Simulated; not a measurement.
## Run report: CH6BBr, molecular dynamics (part 1 of 3)

- system: CH6BBr
- method: RHF/def2-SVP

It belongs to a series of runs on one base structure; here: dynamics from the highest image of the converged band. Figures and captions count atoms from 1; the log counts them from 0 in places.

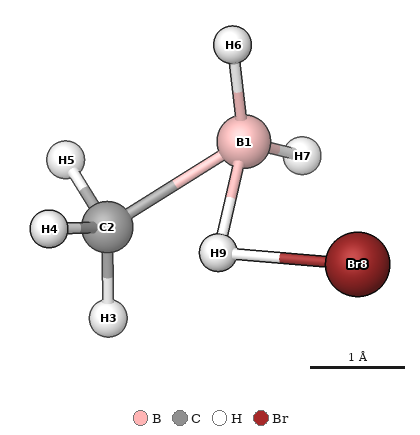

**Figure 1.** The structure as given in the input (ball-and-stick view, seen at a tilt; atoms are numbered from 1 in the order of the input).

**Input**
```yaml
crystal:
  periodic: [false, false, false]
  atoms:
    - { symbol: B, position_ang: [-0.004683, -0.228233, 0.274622] }
    - { symbol: C, position_ang: [-0.031127, 0.017954, 1.97825] }
    - { symbol: H, position_ang: [-0.981894, -0.091447, 2.495286] }
    - { symbol: H, position_ang: [0.785886, -0.36896, 2.584695] }
    - { symbol: H, position_ang: [0.149842, 1.086122, 1.826148] }
    - { symbol: H, position_ang: [1.086724, -0.105697, -0.180647] }
    - { symbol: H, position_ang: [-1.002818, 0.157967, -0.243175] }
    - { symbol: Br, position_ang: [-0.300326, -2.584286, 0.262885] }
    - { symbol: H, position_ang: [-0.159202, -1.242719, 1.284232] }
basis:
  gaussian: { orbitals: def2-SVP }
hamiltonian:
  xc: hf
md:
  timestep: 0.5
  n_steps: 200
  ensemble: nve
  temperature: 100.0
  initial_velocities: maxwell_boltzmann
  seed: 9203
```

Launch command:
```bash
dft run input.yaml --threads 1 --pin off --max-ram 2048MiB --backend cpu --events-out ev --progress --plain --runs-dir out
```

**Output**
```
Engine: dft, aarch64-unknown-linux-gnu
Functional definition: HF
  exchange = exact_x
  correlation = 0
986 factors; integrals over basis functions are off by at most 4.0e-4 eV
mean field evaluation 1: about -71782.9141 eV, gradient 2.0e1 eV
mean field evaluation 2: about -71782.9791 eV, gradient 2.0e1 eV
mean field evaluation 4: about -71784.3397 eV, gradient 2.1e0 eV
mean field evaluation 8: about -71784.3564 eV, gradient 1.3e-1 eV
mean field -71784.35651792 eV, -2638.0264448490 hartree, gradient 2.6e-5 eV, S^2 0.000000; 0 other end points of the search recorded, 0 dependent functions left out
the calculation of the forces begins
reference -71784.35651792 eV, -2638.0264448490 hartree; 26, 26 occupied and 64, 64 virtual orbitals, 986 factors
md step     0: t =     0.00 fs  T =   100.0 K  F+E_penalty+E_count = -71784.35651792 eV  E_kin = 0.090482 eV  conserved = -71784.26603592 eV  (34 SCF iters)
these checks for a lower state are left out or cut short: starts, cluster_reference, orbital_swaps, neighbouring_geometries, increment
986 factors; integrals over basis functions are off by at most 3.9e-4 eV
mean field evaluation 16: about -71784.3552 eV, gradient 1.1e-3 eV
mean field -71784.35517445 eV, -2638.0263954776 hartree, gradient 1.4e-5 eV, S^2 0.000000; 0 other end points of the search recorded, 0 dependent functions left out
the calculation of the forces begins
reference -71784.35517445 eV, -2638.0263954776 hartree; 26, 26 occupied and 64, 64 virtual orbitals, 986 factors
md step     1: t =     0.50 fs  T =    98.5 K  F+E_penalty+E_count = -71784.35517445 eV  E_kin = 0.089147 eV  conserved = -71784.26602775 eV  (26 SCF iters)
[... from here on the SCF iterations and repeated set-up lines of each step are left out, up to the last step ...]
md step     2: t =     1.00 fs  T =    94.3 K  F+E_penalty+E_count = -71784.35133656 eV  E_kin = 0.085332 eV  conserved = -71784.26600433 eV  (26 SCF iters)
md step     3: t =     1.50 fs  T =    87.8 K  F+E_penalty+E_count = -71784.34537549 eV  E_kin = 0.079406 eV  conserved = -71784.26596959 eV  (26 SCF iters)
md step     4: t =     2.00 fs  T =    79.5 K  F+E_penalty+E_count = -71784.33784200 eV  E_kin = 0.071913 eV  conserved = -71784.26592908 eV  (26 SCF iters)
md step     5: t =     2.50 fs  T =    70.2 K  F+E_penalty+E_count = -71784.32938056 eV  E_kin = 0.063492 eV  conserved = -71784.26588818 eV  (26 SCF iters)
md step     6: t =     3.00 fs  T =    60.6 K  F+E_penalty+E_count = -71784.32064142 eV  E_kin = 0.054790 eV  conserved = -71784.26585166 eV  (26 SCF iters)
md step     7: t =     3.50 fs  T =    51.3 K  F+E_penalty+E_count = -71784.31220662 eV  E_kin = 0.046384 eV  conserved = -71784.26582236 eV  (26 SCF iters)
md step     8: t =     4.00 fs  T =    42.8 K  F+E_penalty+E_count = -71784.30454507 eV  E_kin = 0.038744 eV  conserved = -71784.26580153 eV  (26 SCF iters)
md step     9: t =     4.50 fs  T =    35.6 K  F+E_penalty+E_count = -71784.29799726 eV  E_kin = 0.032210 eV  conserved = -71784.26578757 eV  (26 SCF iters)
md step    10: t =     5.00 fs  T =    29.9 K  F+E_penalty+E_count = -71784.29279031 eV  E_kin = 0.027011 eV  conserved = -71784.26577902 eV  (26 SCF iters)
md step    11: t =     5.50 fs  T =    25.7 K  F+E_penalty+E_count = -71784.28906376 eV  E_kin = 0.023289 eV  conserved = -71784.26577430 eV  (26 SCF iters)
md step    12: t =     6.00 fs  T =    23.3 K  F+E_penalty+E_count = -71784.28689545 eV  E_kin = 0.021123 eV  conserved = -71784.26577256 eV  (26 SCF iters)
md step    13: t =     6.50 fs  T =    22.7 K  F+E_penalty+E_count = -71784.28631341 eV  E_kin = 0.020539 eV  conserved = -71784.26577438 eV  (26 SCF iters)
md step    14: t =     7.00 fs  T =    23.8 K  F+E_penalty+E_count = -71784.28728733 eV  E_kin = 0.021506 eV  conserved = -71784.26578134 eV  (26 SCF iters)
md step    15: t =     7.50 fs  T =    26.4 K  F+E_penalty+E_count = -71784.28970469 eV  E_kin = 0.023910 eV  conserved = -71784.26579519 eV  (26 SCF iters)
md step    16: t =     8.00 fs  T =    30.4 K  F+E_penalty+E_count = -71784.29334465 eV  E_kin = 0.027528 eV  conserved = -71784.26581657 eV  (26 SCF iters)
md step    17: t =     8.50 fs  T =    35.4 K  F+E_penalty+E_count = -71784.29786772 eV  E_kin = 0.032023 eV  conserved = -71784.26584444 eV  (26 SCF iters)
md step    18: t =     9.00 fs  T =    40.8 K  F+E_penalty+E_count = -71784.30283384 eV  E_kin = 0.036958 eV  conserved = -71784.26587568 eV  (26 SCF iters)
md step    19: t =     9.50 fs  T =    46.2 K  F+E_penalty+E_count = -71784.30775238 eV  E_kin = 0.041847 eV  conserved = -71784.26590551 eV  (26 SCF iters)
md step    20: t =    10.00 fs  T =    51.1 K  F+E_penalty+E_count = -71784.31215582 eV  E_kin = 0.046227 eV  conserved = -71784.26592909 eV  (26 SCF iters)
md step    21: t =    10.50 fs  T =    55.0 K  F+E_penalty+E_count = -71784.31567761 eV  E_kin = 0.049735 eV  conserved = -71784.26594211 eV  (25 SCF iters)
md step    22: t =    11.00 fs  T =    57.7 K  F+E_penalty+E_count = -71784.31811717 eV  E_kin = 0.052175 eV  conserved = -71784.26594235 eV  (25 SCF iters)
md step    23: t =    11.50 fs  T =    59.2 K  F+E_penalty+E_count = -71784.31947536 eV  E_kin = 0.053546 eV  conserved = -71784.26592984 eV  (25 SCF iters)
md step    24: t =    12.00 fs  T =    59.7 K  F+E_penalty+E_count = -71784.31995531 eV  E_kin = 0.054049 eV  conserved = -71784.26590642 eV  (27 SCF iters)
md step    25: t =    12.50 fs  T =    59.7 K  F+E_penalty+E_count = -71784.31993235 eV  E_kin = 0.054057 eV  conserved = -71784.26587537 eV  (34 SCF iters)
md step    26: t =    13.00 fs  T =    59.7 K  F+E_penalty+E_count = -71784.31990200 eV  E_kin = 0.054062 eV  conserved = -71784.26584047 eV  (27 SCF iters)
md step    27: t =    13.50 fs  T =    60.4 K  F+E_penalty+E_count = -71784.32042027 eV  E_kin = 0.054615 eV  conserved = -71784.26580510 eV  (26 SCF iters)
md step    28: t =    14.00 fs  T =    62.2 K  F+E_penalty+E_count = -71784.32205009 eV  E_kin = 0.056279 eV  conserved = -71784.26577153 eV  (26 SCF iters)
md step    29: t =    14.50 fs  T =    65.9 K  F+E_penalty+E_count = -71784.32532583 eV  E_kin = 0.059586 eV  conserved = -71784.26573997 eV  (26 SCF iters)
md step    30: t =    15.00 fs  T =    71.9 K  F+E_penalty+E_count = -71784.33074530 eV  E_kin = 0.065035 eV  conserved = -71784.26571039 eV  (26 SCF iters)
md step    31: t =    15.50 fs  T =    80.8 K  F+E_penalty+E_count = -71784.33878252 eV  E_kin = 0.073102 eV  conserved = -71784.26568044 eV  (26 SCF iters)
md step    32: t =    16.00 fs  T =    93.1 K  F+E_penalty+E_count = -71784.34992123 eV  E_kin = 0.084273 eV  conserved = -71784.26564822 eV  (27 SCF iters)
md step    33: t =    16.50 fs  T =   109.5 K  F+E_penalty+E_count = -71784.36468550 eV  E_kin = 0.099073 eV  conserved = -71784.26561293 eV  (34 SCF iters)
md step    34: t =    17.00 fs  T =   130.5 K  F+E_penalty+E_count = -71784.38365056 eV  E_kin = 0.118073 eV  conserved = -71784.26557797 eV  (33 SCF iters)
md step    35: t =    17.50 fs  T =   156.8 K  F+E_penalty+E_count = -71784.40740532 eV  E_kin = 0.141855 eV  conserved = -71784.26554995 eV  (33 SCF iters)
md step    36: t =    18.00 fs  T =   188.9 K  F+E_penalty+E_count = -71784.43645519 eV  E_kin = 0.170914 eV  conserved = -71784.26554115 eV  (33 SCF iters)
md step    37: t =    18.50 fs  T =   227.1 K  F+E_penalty+E_count = -71784.47104638 eV  E_kin = 0.205476 eV  conserved = -71784.26557008 eV  (33 SCF iters)
md step    38: t =    19.00 fs  T =   271.0 K  F+E_penalty+E_count = -71784.51090811 eV  E_kin = 0.245247 eV  conserved = -71784.26566081 eV  (32 SCF iters)
md step    39: t =    19.50 fs  T =   319.5 K  F+E_penalty+E_count = -71784.55492497 eV  E_kin = 0.289087 eV  conserved = -71784.26583821 eV  (32 SCF iters)
md step    40: t =    20.00 fs  T =   369.9 K  F+E_penalty+E_count = -71784.60080208 eV  E_kin = 0.334682 eV  conserved = -71784.26612039 eV  (32 SCF iters)
md step    41: t =    20.50 fs  T =   418.2 K  F+E_penalty+E_count = -71784.64486624 eV  E_kin = 0.378368 eV  conserved = -71784.26649788 eV  (32 SCF iters)
md step    42: t =    21.00 fs  T =   459.1 K  F+E_penalty+E_count = -71784.68229505 eV  E_kin = 0.415389 eV  conserved = -71784.26690623 eV  (31 SCF iters)
md step    43: t =    21.50 fs  T =   487.3 K  F+E_penalty+E_count = -71784.70816450 eV  E_kin = 0.440960 eV  conserved = -71784.26720407 eV  (31 SCF iters)
md step    44: t =    22.00 fs  T =   500.0 K  F+E_penalty+E_count = -71784.71957321 eV  E_kin = 0.452378 eV  conserved = -71784.26719525 eV  (31 SCF iters)
md step    45: t =    22.50 fs  T =   499.2 K  F+E_penalty+E_count = -71784.71841999 eV  E_kin = 0.451683 eV  conserved = -71784.26673723 eV  (32 SCF iters)
md step    46: t =    23.00 fs  T =   494.3 K  F+E_penalty+E_count = -71784.71317535 eV  E_kin = 0.447257 eV  conserved = -71784.26591841 eV  (32 SCF iters)
md step    47: t =    23.50 fs  T =   499.6 K  F+E_penalty+E_count = -71784.71716262 eV  E_kin = 0.452019 eV  conserved = -71784.26514395 eV  (32 SCF iters)
md step    48: t =    24.00 fs  T =   527.7 K  F+E_penalty+E_count = -71784.74238273 eV  E_kin = 0.477456 eV  conserved = -71784.26492629 eV  (33 SCF iters)
md step    49: t =    24.50 fs  T =   582.0 K  F+E_penalty+E_count = -71784.79209244 eV  E_kin = 0.526632 eV  conserved = -71784.26546058 eV  (32 SCF iters)
md step    50: t =    25.00 fs  T =   653.9 K  F+E_penalty+E_count = -71784.85809189 eV  E_kin = 0.591663 eV  conserved = -71784.26642852 eV  (32 SCF iters)
md step    51: t =    25.50 fs  T =   727.3 K  F+E_penalty+E_count = -71784.92537132 eV  E_kin = 0.658092 eV  conserved = -71784.26727981 eV  (32 SCF iters)
md step    52: t =    26.00 fs  T =   787.6 K  F+E_penalty+E_count = -71784.98025121 eV  E_kin = 0.712600 eV  conserved = -71784.26765133 eV  (32 SCF iters)
md step    53: t =    26.50 fs  T =   827.3 K  F+E_penalty+E_count = -71785.01605420 eV  E_kin = 0.748540 eV  conserved = -71784.26751467 eV  (32 SCF iters)
md step    54: t =    27.00 fs  T =   847.5 K  F+E_penalty+E_count = -71785.03391749 eV  E_kin = 0.766866 eV  conserved = -71784.26705139 eV  (32 SCF iters)
md step    55: t =    27.50 fs  T =   855.2 K  F+E_penalty+E_count = -71785.04031538 eV  E_kin = 0.773841 eV  conserved = -71784.26647453 eV  (32 SCF iters)
md step    56: t =    28.00 fs  T =   859.8 K  F+E_penalty+E_count = -71785.04386006 eV  E_kin = 0.777925 eV  conserved = -71784.26593520 eV  (32 SCF iters)
md step    57: t =    28.50 fs  T =   870.2 K  F+E_penalty+E_count = -71785.05287542 eV  E_kin = 0.787363 eV  conserved = -71784.26551249 eV  (32 SCF iters)
md step    58: t =    29.00 fs  T =   893.9 K  F+E_penalty+E_count = -71785.07401552 eV  E_kin = 0.808774 eV  conserved = -71784.26524104 eV  (32 SCF iters)
md step    59: t =    29.50 fs  T =   935.5 K  F+E_penalty+E_count = -71785.11159389 eV  E_kin = 0.846454 eV  conserved = -71784.26513956 eV  (32 SCF iters)
md step    60: t =    30.00 fs  T =   996.9 K  F+E_penalty+E_count = -71785.16721004 eV  E_kin = 0.901981 eV  conserved = -71784.26522904 eV  (32 SCF iters)
md step    61: t =    30.50 fs  T =  1076.3 K  F+E_penalty+E_count = -71785.23940921 eV  E_kin = 0.973873 eV  conserved = -71784.26553601 eV  (31 SCF iters)
md step    62: t =    31.00 fs  T =  1168.5 K  F+E_penalty+E_count = -71785.32333975 eV  E_kin = 1.057262 eV  conserved = -71784.26607737 eV  (31 SCF iters)
md step    63: t =    31.50 fs  T =  1264.1 K  F+E_penalty+E_count = -71785.41064818 eV  E_kin = 1.143824 eV  conserved = -71784.26682377 eV  (31 SCF iters)
md step    64: t =    32.00 fs  T =  1351.1 K  F+E_penalty+E_count = -71785.49017683 eV  E_kin = 1.222536 eV  conserved = -71784.26764042 eV  (31 SCF iters)
md step    65: t =    32.50 fs  T =  1416.9 K  F+E_penalty+E_count = -71785.55030598 eV  E_kin = 1.282071 eV  conserved = -71784.26823520 eV  (31 SCF iters)
md step    66: t =    33.00 fs  T =  1453.7 K  F+E_penalty+E_count = -71785.58355516 eV  E_kin = 1.315354 eV  conserved = -71784.26820069 eV  (31 SCF iters)
md step    67: t =    33.50 fs  T =  1464.6 K  F+E_penalty+E_count = -71785.59251414 eV  E_kin = 1.325244 eV  conserved = -71784.26727026 eV  (31 SCF iters)
md step    68: t =    34.00 fs  T =  1467.0 K  F+E_penalty+E_count = -71785.59311323 eV  E_kin = 1.327378 eV  conserved = -71784.26573550 eV  (30 SCF iters)
md step    69: t =    34.50 fs  T =  1486.4 K  F+E_penalty+E_count = -71785.60947430 eV  E_kin = 1.344926 eV  conserved = -71784.26454797 eV  (33 SCF iters)
md step    70: t =    35.00 fs  T =  1541.8 K  F+E_penalty+E_count = -71785.65965453 eV  E_kin = 1.395029 eV  conserved = -71784.26462570 eV  (31 SCF iters)
md step    71: t =    35.50 fs  T =  1631.9 K  F+E_penalty+E_count = -71785.74247975 eV  E_kin = 1.476557 eV  conserved = -71784.26592265 eV  (32 SCF iters)
md step    72: t =    36.00 fs  T =  1736.0 K  F+E_penalty+E_count = -71785.83823980 eV  E_kin = 1.570762 eV  conserved = -71784.26747767 eV  (32 SCF iters)
md step    73: t =    36.50 fs  T =  1828.2 K  F+E_penalty+E_count = -71785.92257355 eV  E_kin = 1.654201 eV  conserved = -71784.26837260 eV  (31 SCF iters)
md step    74: t =    37.00 fs  T =  1892.1 K  F+E_penalty+E_count = -71785.98034336 eV  E_kin = 1.711979 eV  conserved = -71784.26836421 eV  (31 SCF iters)
md step    75: t =    37.50 fs  T =  1925.6 K  F+E_penalty+E_count = -71786.01006869 eV  E_kin = 1.742329 eV  conserved = -71784.26773978 eV  (31 SCF iters)
md step    76: t =    38.00 fs  T =  1937.8 K  F+E_penalty+E_count = -71786.02023896 eV  E_kin = 1.753331 eV  conserved = -71784.26690806 eV  (32 SCF iters)
md step    77: t =    38.50 fs  T =  1941.9 K  F+E_penalty+E_count = -71786.02323940 eV  E_kin = 1.757076 eV  conserved = -71784.26616320 eV  (32 SCF iters)
md step    78: t =    39.00 fs  T =  1950.6 K  F+E_penalty+E_count = -71786.03062409 eV  E_kin = 1.764969 eV  conserved = -71784.26565539 eV  (32 SCF iters)
md step    79: t =    39.50 fs  T =  1972.8 K  F+E_penalty+E_count = -71786.05049621 eV  E_kin = 1.785053 eV  conserved = -71784.26544348 eV  (32 SCF iters)
md step    80: t =    40.00 fs  T =  2012.3 K  F+E_penalty+E_count = -71786.08635620 eV  E_kin = 1.820807 eV  conserved = -71784.26554902 eV  (32 SCF iters)
md step    81: t =    40.50 fs  T =  2067.5 K  F+E_penalty+E_count = -71786.13666319 eV  E_kin = 1.870685 eV  conserved = -71784.26597863 eV  (32 SCF iters)
md step    82: t =    41.00 fs  T =  2130.9 K  F+E_penalty+E_count = -71786.19477973 eV  E_kin = 1.928071 eV  conserved = -71784.26670873 eV  (31 SCF iters)
md step    83: t =    41.50 fs  T =  2190.4 K  F+E_penalty+E_count = -71786.24951502 eV  E_kin = 1.981875 eV  conserved = -71784.26763962 eV  (31 SCF iters)
md step    84: t =    42.00 fs  T =  2230.8 K  F+E_penalty+E_count = -71786.28696529 eV  E_kin = 2.018437 eV  conserved = -71784.26852780 eV  (31 SCF iters)
md step    85: t =    42.50 fs  T =  2238.7 K  F+E_penalty+E_count = -71786.29454575 eV  E_kin = 2.025583 eV  conserved = -71784.26896267 eV  (31 SCF iters)
md step    86: t =    43.00 fs  T =  2209.0 K  F+E_penalty+E_count = -71786.26729728 eV  E_kin = 1.998785 eV  conserved = -71784.26851218 eV  (31 SCF iters)
md step    87: t =    43.50 fs  T =  2151.6 K  F+E_penalty+E_count = -71786.21397001 eV  E_kin = 1.946855 eV  conserved = -71784.26711494 eV  (31 SCF iters)
md step    88: t =    44.00 fs  T =  2090.6 K  F+E_penalty+E_count = -71786.15707461 eV  E_kin = 1.891617 eV  conserved = -71784.26545770 eV  (31 SCF iters)
md step    89: t =    44.50 fs  T =  2052.8 K  F+E_penalty+E_count = -71786.12208487 eV  E_kin = 1.857400 eV  conserved = -71784.26468521 eV  (33 SCF iters)
md step    90: t =    45.00 fs  T =  2050.5 K  F+E_penalty+E_count = -71786.12070214 eV  E_kin = 1.855346 eV  conserved = -71784.26535583 eV  (33 SCF iters)
```

The run behind this (9 atoms in its input) took 4.4 min (wall time) on one thread of Arm Neoverse V2, with a peak memory of 0.17 GiB. The host was shared with other jobs. The program was a development build.
